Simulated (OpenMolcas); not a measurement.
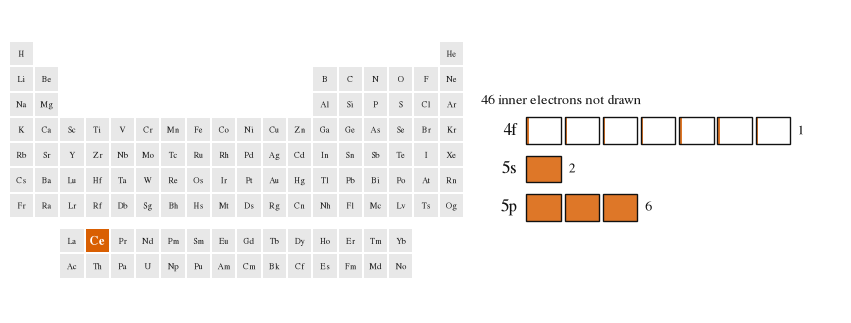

Figure 1. Left, the place of cerium in the periodic table; right, the outer shells of the leading configuration of the lowest level: a box for each of the 2l + 1 orbitals, shaded by the share of the shell that is filled, with the electron count at the right.

**Multiconfigurational calculation for Ce³⁺ complex**

- system: Ce³⁺ with 6 ligands (H2O; octahedron, 2.5 Å), with no charges around it.
- method: state-averaged SS-CASPT2, IPEA shift 0.25, imaginary shift 0.1 hartree, closed shells 5s 5p of the metal and the valence shells of the ligands correlated, active space 1 electron in the shell 4f, basis ANO-RCC-VDZP on the metal and ANO-RCC-VDZP on the ligands, DKH2 scalar Hamiltonian, spin-orbit coupling by RASSI with atomic mean-field integrals (OpenMolcas)

### Results in brief

- outcome: converged
- energy of the lowest spin-free term: −9310.78186 hartree
- energy of the lowest spin-orbit level: −9310.78798 hartree
- CASPT2 correlation energy: −1.4987 hartree
- largest spread among components of a term: 18.0 cm⁻¹
- lowest reference weight: 0.706
- hardware: 1 thread of Arm Neoverse V1, 24 GiB of memory available, shared host
- wall time: 77 s
- peak memory: 0.6 GiB

### Remarks

Limits: distances are set from ionic radii, not optimised.

### The input
```
&GATEWAY
Coord
19

Ce 0.0 0.0 0.0
O 2.500000 0.000000 0.000000
H 3.076978 0.779741 0.000000
H 3.076978 -0.779741 0.000000
O 0.000000 2.500000 0.000000
H 0.000000 3.076978 0.779741
H 0.000000 3.076978 -0.779741
O -2.500000 0.000000 0.000000
H -3.076978 0.779741 0.000000
H -3.076978 -0.779741 0.000000
O 0.000000 -2.500000 0.000000
H 0.000000 -3.076978 0.779741
H 0.000000 -3.076978 -0.779741
O 0.000000 0.000000 2.500000
H 0.779741 0.000000 3.076978
H -0.779741 0.000000 3.076978
O 0.000000 0.000000 -2.500000
H 0.779741 0.000000 -3.076978
H -0.779741 0.000000 -3.076978
Basis=Ce.ANO-RCC-VDZP,H.ANO-RCC-VDZP,O.ANO-RCC-VDZP
Group=XYZ
NoMove
AngMom=0.0 0.0 0.0
AMFI
RICD
&SEWARD
&RASSCF
FileOrb=start.orb
Symmetry=2
Spin=2
nActEl=1 0 0
Inactive=30 27
Ras2=0 7
CIRoot=7 7 1
SDav=7
CIMx=300
Iter=150 100
PrWF=0.3
OrbListing=Nothing
MaxOrb=0
LevShft=1.0
>>> COPY $Project.JobIph JOB001
&RASSI
NrOfJobIphs=1 7
1 2 3 4 5 6 7
IphNames
JOB001
EJob
SpinOrbit
DIPRint=1.0
SOCoupling=1000.0
Subsets=2
Property=9
'ANGMOM' 1 'ANGMOM' 2 'ANGMOM' 3 'MLTPL  1' 1 'MLTPL  1' 2 'MLTPL  1' 3
'AMFI' 1 'AMFI' 2 'AMFI' 3
SOProperty=3
'ANGMOM' 1 'ANGMOM' 2 'ANGMOM' 3
>>> COPY JOB001 $Project.JobIph
&CASPT2
Multistate=7 1 2 3 4 5 6 7
NoMult
Frozen=17 12
IPEA=0.25
Imaginary=0.1
MaxIter=60
WThr=0.0 0.3 0.05
PrWF=0.5
NoMix
```

The file start.orb holds starting orbitals from an earlier step. A driver script formed the levels outside the program, from RASSI's spin-orbit matrix and the CASPT2 energies (for multi-state variants, the effective Hamiltonian), averaged over the components of each term or state. The log and the time are those of the CASPT2 step.

Run as:
```bash
OMP_NUM_THREADS=1 MOLCAS_MEM=2457 MOLCAS_PROJECT=a pymolcas a.inp > a.log  # once for each step of the input, in one work folder
```

### The program's output (extracts)
```
--- CASPT2 ---
Orbital specifications:
      -----------------------

      Symmetry species                           1   2
                                                ag  au
      Frozen orbitals                           17  12
      Inactive orbitals                         13  15
      Active orbitals                            0   7
      Secondary orbitals                        78  70
      Deleted orbitals                           0   0
      Number of basis functions                108 104
Type of calculation                        SS-CASPT2
      Fock operator                              state-specific
      IPEA shift                                 0.25
      Real shift                                 0.00
      Imaginary shift                            0.10
      The input orbitals will be transformed to quasi-canonical
Reference energy:       -9309.2831275845
      E2 (Non-variational):      -1.4974187313
      Shift correction:          -0.0013137579
      E2 (Variational):          -1.4987324892
      Total energy:           -9310.7818600737
      Residual norm:              0.0000000966
      Reference weight:           0.70665
      Contributions to the CASPT2 correlation energy
      Active & Virtual Only:          0.0000000001
      One Inactive Excited:          -0.0297130952
      Two Inactive Excited:          -1.4677056361
Reference energy:       -9309.2817691473
      E2 (Non-variational):      -1.4986797138
      Shift correction:          -0.0013191753
      E2 (Variational):          -1.4999988891
      Total energy:           -9310.7817680364
      Residual norm:              0.0000001537
      Reference weight:           0.70626
      Contributions to the CASPT2 correlation energy
      Active & Virtual Only:          0.0000000000
      One Inactive Excited:          -0.0311648004
      Two Inactive Excited:          -1.4675149134
::    CASPT2 Root  1     Total energy:  -9310.78186007
::    CASPT2 Root  2     Total energy:  -9310.78176804
::    CASPT2 Root  3     Total energy:  -9310.78176969
::    CASPT2 Root  4     Total energy:  -9310.78176791
::    CASPT2 Root  5     Total energy:  -9310.77773646
::    CASPT2 Root  6     Total energy:  -9310.77765441
::    CASPT2 Root  7     Total energy:  -9310.77765526
```

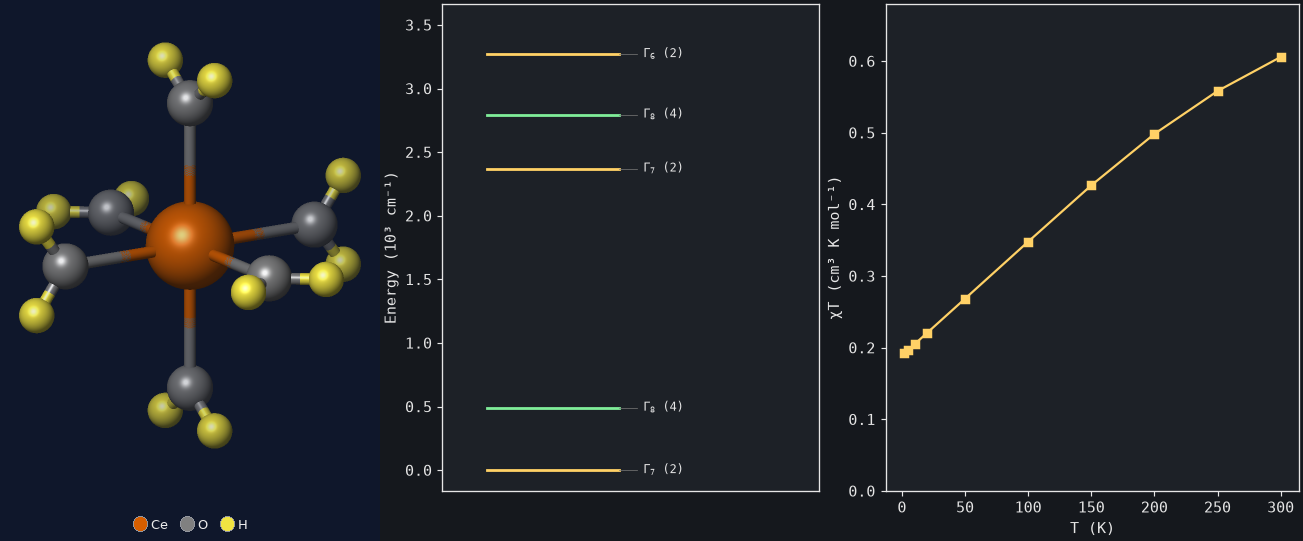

Figure 2. Ce³⁺ (4f) with 6 ligands, H₂O, at 2.5 Å (arrangement: octahedron, Th), and its levels and susceptibility. Labels give the representation in O, Td, D4 or D3 as the site allows (double group for half-integer spin) where it could be assigned and, in brackets, the degeneracy; spin-free states, where drawn, share the zero of the spin-orbit levels. Powder susceptibility by Van Vleck's formula. The ground level is Γ₇, a Kramers doublet, 100 % from states of spin multiplicity 2, effective J = 2.50, with |mJ| = 3/2 the largest share (83 %). Its principal g values are 1.42, 1.42 and 1.42, isotropic. The next level lies at 491 cm⁻¹ (Γ₈). The lowest J multiplet spreads over 491 cm⁻¹. χT is 0.192 cm³ K mol⁻¹ at 2 K and 0.606 at 300 K, an effective moment of 2.20 μB.
